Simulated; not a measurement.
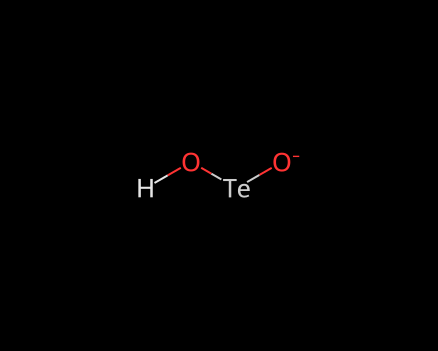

Figure made from data computed with an electronic-structure code.

Skeletal drawing of a molecule. The species has charge −1 and is a spin singlet.

Transcribe the drawing into SMILES.

[O-][Te]O

What is the molecular formula?

HO2Te, charge -1.

An optimisation with PBE0-D4/def2-TZVPD gave a structure of which point group?

C1.

The PBE0-D4/def2-TZVPD relaxation behind this (4 atoms in its input) took 67 s on 2 threads of Arm Neoverse V1. The host was shared, so the time is rough. The program was a development build.
